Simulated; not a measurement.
# How the atoms sit in AlH₃

AlH₃, orthorhombic, space group Imma (No. 74), with a = 4.801 Å, b = 6.452 Å and c = 4.479 Å. This is the relaxed structure, by PBEsol.

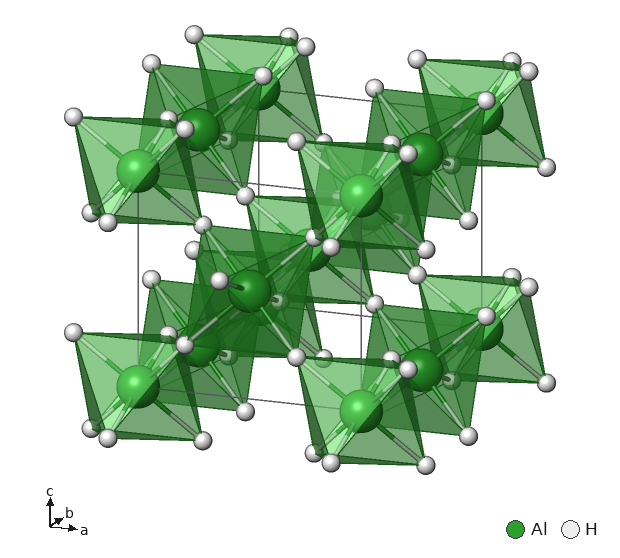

The Al atoms sit inside the shaded polyhedra. Thin lines mark the conventional cell. Atoms beyond the cell are drawn where they complete the neighbours of those inside.

Each Al has six H neighbours, 1.71–1.74 Å away, at the corners of an octahedron. The AlH₆ octahedra share corners with one another. Each H is bound to two Al. Taken together, the bonds run through the whole crystal in three dimensions.

The conventional cell holds 4 formula units in 138.8 Å³, which makes a density of 1.44 g/cm³. The structure was constructed for the calculation and doesn't come from an experiment.

Measured cost: 20 s on 4 threads of Arm Neoverse V2, shared host (cell relaxation, PBEsol, AlH3, 8 atoms, k-mesh 10×10×10, cutoff 420 eV).
